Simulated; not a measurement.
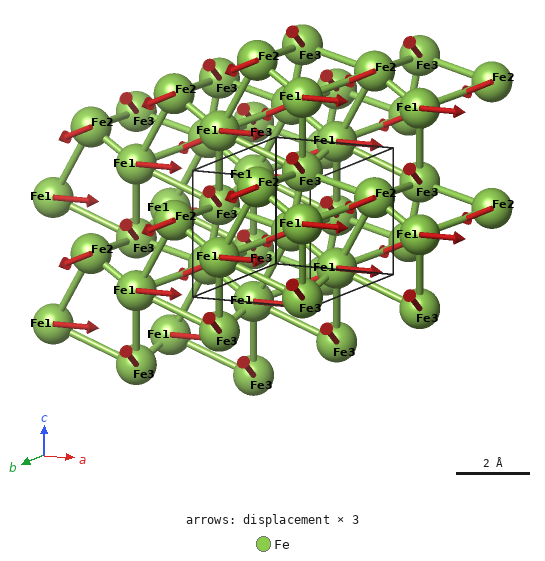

This is a relaxation of crystalline Fe (built on the trigonal selenium_152 type) (coarse preliminary run). The starting structure is drawn; red arrows show the displacements (the part carried along by the change of the cell is left out), 3 times their true length.

A ball-and-stick model of the cell of the calculation, repeated 2 × 3 × 2 with one cell outlined, seen from a free direction.

Case: trigonal selenium type (P3_121, No. 152).

Method: DFT r2SCAN, scalar-relativistic, plane waves, PAW.

Input file:
```yaml
crystal:
  lattice:
    - [3.3185509273, 0.0, 0.0]
    - [-1.6592754637, 2.8739494068, 0.0]
    - [0.0, 0.0, 3.7650071151]
  atoms:
    - { symbol: Fe, position: [0.2254, 0.0, 0.3333333333], spin: 0.17 }
    - { symbol: Fe, position: [0.0, 0.2254, 0.6666666667], spin: 0.17 }
    - { symbol: Fe, position: [0.7746, 0.7746, 0.0], spin: 0.17 }
basis:
  ecutwfc: 500
kpoints:
  mp_grid: { grid: [6, 6, 4] }
hamiltonian:
  xc: r2scan
scf:
  occupations: { method: gaussian, width: 0.1 }
  lower_state_search: "off"
output:
  forces: true
  stress: true
  eigenvalues: true
  populations: true
magnetization:
  spin_polarized: true
relax:
  adjacent_minimum: "off"
  f_tol: 0.04
  max_steps: 70
  cell: { stress_tol: 0.4 }
```

> What happened in the run?

The largest moves relative to the cell, 0.44 Å, are those of Fe1, Fe2 and Fe3. Fe2 goes along +b. Cell: a = b 3.319 → 4.038 Å (+21.7 %), c 3.765 → 2.481 Å (−34.1 %). Volume −2.4 %. Near-neighbour distances that change, for instance: Fe1–Fe1 3.765 → 2.481 Å, Fe1–Fe2 1.804 → 2.474 Å, Fe1–Fe2 (another image) 2.611 → 2.474 Å. Among the angles between lasting bonds that change: Fe2–Fe1–Fe3 103.1° → 70.6°, Fe2–Fe1–Fe2 78.9° → 109.4°, Fe2–Fe1–Fe3 99.0° → 70.6°. The space group (tolerance 0.01 Å) goes from P3_121 (No. 152) to Im-3m (No. 229). Over 13 accepted moves (16 points after the start) the energy falls by 7.358 eV per cell of the calculation. Largest force component: 7 eV/Å at the start, 0.00059 eV/Å at the end. Pressure: 31.77 GPa at the start and 0.35 GPa at the end. The line search rejected the trial step at point 11 of the run. The SCF was repeated twice at an unchanged geometry on a basis and grid sized afresh for the cell, which shifted the energy by 27.9 meV per cell of the calculation at most. The run may lie on a higher electronic state than the lowest, so the end point isn't shown to be the ground-state structure.

Limits of the set-up: the k-point mesh is coarse for a cell with partly filled bands.

Run time: the r2SCAN cell relaxation behind this (3 atoms in its input) needed 3.4 min of wall time on 4 threads (processor not recorded). The program was a development build.
